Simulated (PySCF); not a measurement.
# C$_{5}$H$_{7}$FSi: what the fields show

Input file:

```
{"job": {"kind": "uv", "xc": "wB97X-D", "basis": "def2-SVPD", "nstates": 8, "ntriplets": 3}, "charge": 0, "multiplicity": 1}
C     -2.180920    -0.347246    -0.230050
Si    -0.561265    -0.140915     0.734476
C      0.869577    -1.226380     0.155822
C      1.850630    -0.463831    -0.344826
C      1.637784     0.974568    -0.353125
C      0.461991     1.357546     0.153389
F      0.098745     2.655216     0.229261
H     -2.653074    -1.294776     0.009189
H     -2.010225    -0.318245    -1.302375
H     -2.879957     0.445027     0.019393
H     -0.750634    -0.131838     2.187865
H      0.951869    -2.299258     0.201208
H      2.778113    -0.856047    -0.737995
H      2.386688     1.645705    -0.744398
```

Launched as:

```sh
OMP_NUM_THREADS=1 python probes_run.py task.json out
```

Geometry: GFN2-xTB.

Theory: wB97X-D/def2-SVPD, SCF density, gas phase in PySCF.

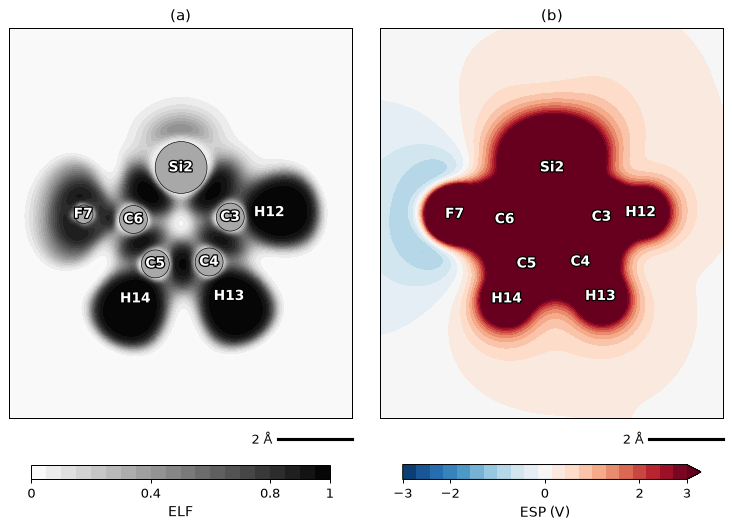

Figure 1. (a) electron localisation function; (b) electrostatic potential on the plane of atoms C4, C5 and C6. Grey discs cover the atomic cores in the ELF map.

### Read the bonding off the picture.

- The plane passes through Si, C, F and H nuclei.
- C–C (1.34 Å): the ELF peaks at about 0.95 between the atoms: a short, multiple covalent bond.
- C–F (1.35 Å): the ELF peaks at about 0.85 between the atoms: a shared but strongly polarised pair.
- C–Si (1.89 Å): the ELF peaks at about 0.95 between the atoms, as expected for localised, covalent bonding.
- C–H (1.08 Å): the ELF climbs to about 1 towards the hydrogen, as it does in any bond to H (an ordinary covalent bond to hydrogen).
- C–C (1.45 Å): the ELF peaks at about 0.95 between the atoms (a covalent bond).
- The ELF also peaks beside F7, away from the bonds: lone-pair regions.
- In this plane, outside the dense part of the molecule, the potential is most negative (−1.0 V) near F7.

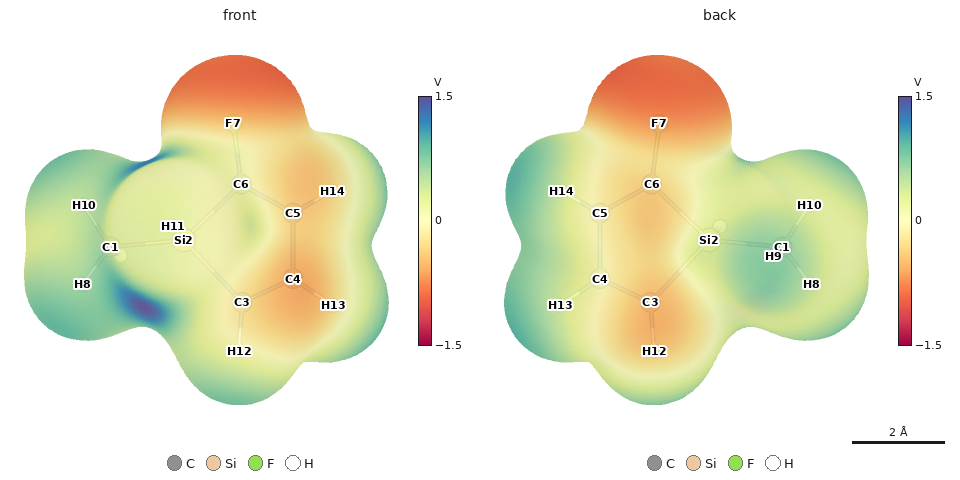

Figure 2. The electrostatic potential painted on the density surface at 0.002 e/bohr³, seen from the front and from behind; red is negative and blue positive.

### Where is the surface potential most negative and most positive?

The most negative region (about −0.9 V) lies over F7, the most positive (about +1.3 V) over Si2.

### How polar is the molecule by this calculation?

Its dipole moment is 1.66 D.

Time and hardware: the TDDFT wB97X-D/def2-SVPD run behind this (14 atoms in its input) took 46 s (wall time) on one thread of Arm Neoverse V1, with a peak memory of 0.85 GiB. The host was shared with other jobs, which can slow a run.
